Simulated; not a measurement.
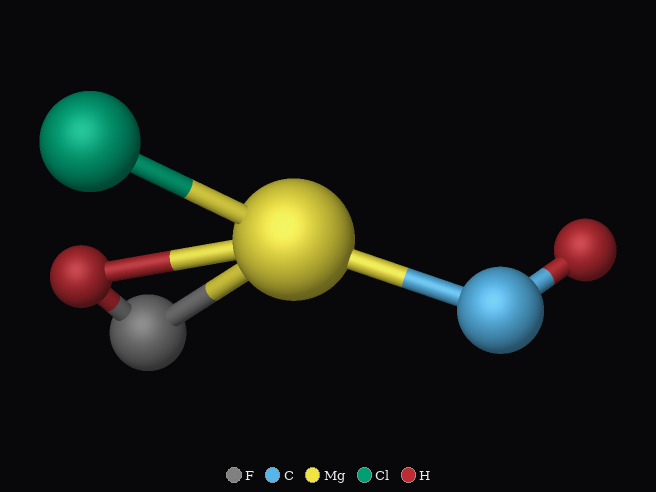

A ball-and-stick model of a molecule.

What is the molecular formula?

Answer. CH2ClFMg, 6 atoms: 1 carbon, 2 hydrogen, 1 chlorine, 1 fluorine and 1 magnesium.

Give the symmetry (Schoenflies symbol).

Answer. C1.

How many atoms are distinct by symmetry?

Answer. 6: 1 F, 1 C, 1 Mg, 1 Cl, 1 H, 1 H.

More results for the same structure follow; atom numbers are the same in all pictures, views and colours differ. The computed structure is the end point of a PBE0-D4/def2-TZVP optimisation. No frequency run is at hand to confirm it as a minimum.

Geometry

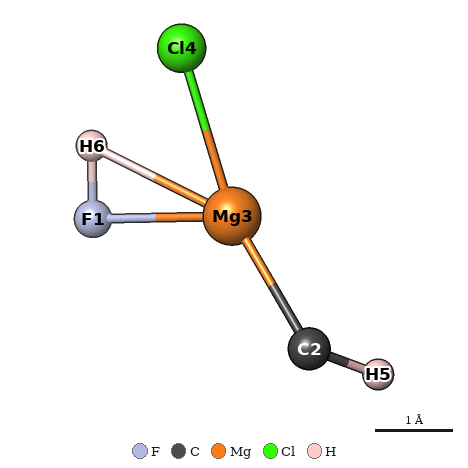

The atoms are numbered. No frequency run is at hand to confirm it as a minimum.

Estimate the angles Mg3–F1–H6, Mg3–C2–H5, F1–Mg3–C2, F1–Mg3–Cl4, F1–Mg3–H6, C2–Mg3–Cl4, C2–Mg3–H6, Cl4–Mg3–H6, F1–H6–Mg3.

```json
{"angle": "Mg3–F1–H6", "degrees": "83.8"}
{"angle": "Mg3–C2–H5", "degrees": "118.4"}
{"angle": "F1–Mg3–C2", "degrees": "123.9"}
{"angle": "F1–Mg3–Cl4", "degrees": "78.2"}
{"angle": "F1–Mg3–H6", "degrees": "26.1"}
{"angle": "C2–Mg3–Cl4", "degrees": "154.4"}
{"angle": "C2–Mg3–H6", "degrees": "148.8"}
{"angle": "Cl4–Mg3–H6", "degrees": "52.1"}
{"angle": "F1–H6–Mg3", "degrees": "70.1"}
```

Electronic properties

No frequency run is at hand to confirm it as a minimum. Properties computed with RKS PBE0-D4/def2-TZVPP.

What does the calculation give?

- HOMO energy (Kohn–Sham orbital): −5.93 eV
- LUMO energy (Kohn–Sham orbital): −3.47 eV
- HOMO–LUMO gap: 2.46 eV

Dipole moment

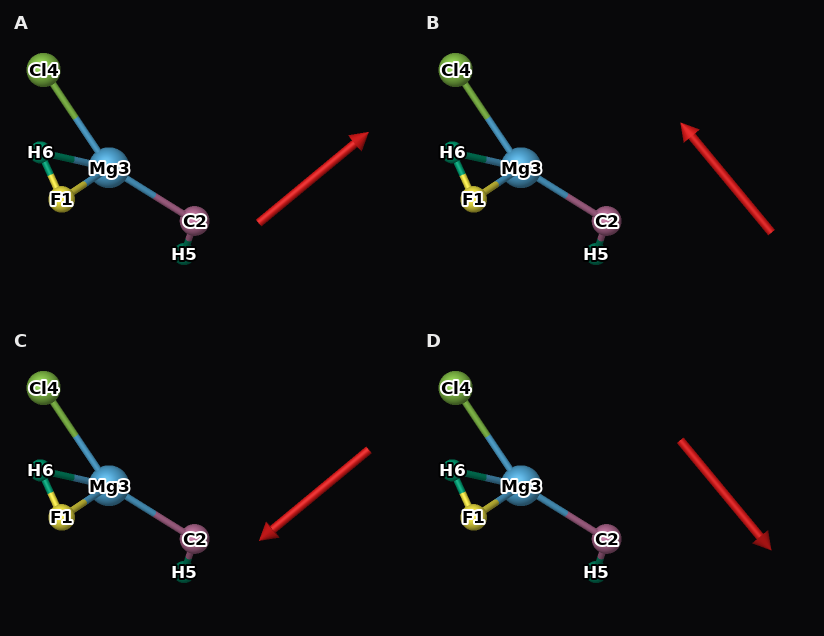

The same molecule four times, each with an arrow. No frequency run is at hand to confirm it as a minimum. Properties computed with RKS PBE0-D4/def2-TZVP.

Which arrow points along the dipole moment, from the negative to the positive end?

Answer. C. The dipole moment is 1.70 D; it points from the side of C2 to the side of F1 (the outermost atoms at the two ends).

Charges

The questions are on Mulliken charges. No frequency run is at hand to confirm it as a minimum. Level of theory: RKS PBE0-D4/def2-TZVP.

Which atom carries the highest charge (most positive or least negative)?

Answer. Mg3 (0.73 e).

And the lowest?

Answer. Cl4 (−0.50 e).

Give the Mulliken charges atom by atom.

| atom | value (e) |
| --- | --- |
| F1 | −0.36 |
| C2 | −0.42 |
| Mg3 | 0.73 |
| Cl4 | −0.50 |
| H5 | 0.15 |
| H6 | 0.41 |

Mulliken values depend strongly on the basis set and can even reverse the polarity of a bond.

Wall-clock times with 6 atoms in the input: PBE0-D4/def2-TZVPP, 3.5 s; PBE0-D4/def2-TZVP, 42 s. They ran on 2 threads of Arm Neoverse V2. Launch command: `dft run in.yaml --threads 2 --pin off --events-out ev --progress --plain --max-ram 4352MiB`. The times give a sense of scale, and aren't a controlled comparison. The hosts were shared, so the times are rough. The program was a development build.
